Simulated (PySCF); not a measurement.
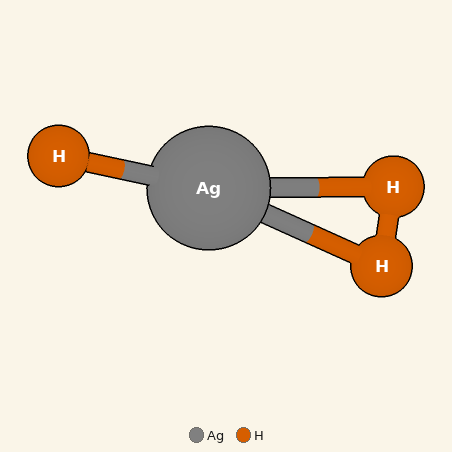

The species is neutral and a spin singlet. Computed geometry: PBE0/def2-TZVP with core potentials optimisation. Level of theory: RKS-based PBE0, Ag def2-TZVP with ECP28, H def2-TZVP; scalar-relativistic core potentials; density fitting (PySCF 2.14.0).

Predict the main results.

The species is AgH3.
- dipole moment: 3.83 D
- HOMO energy (Kohn–Sham orbital): −6.68 eV
- LUMO energy (Kohn–Sham orbital): −0.81 eV
- HOMO–LUMO gap: 5.87 eV
- mean static polarisability: 37.6 bohr³

The search tried a few shapes and spins; others may lie lower.

The PySCF run behind this (4 atoms in its input) took 7.1 s of wall time on 4 threads (processor not recorded).
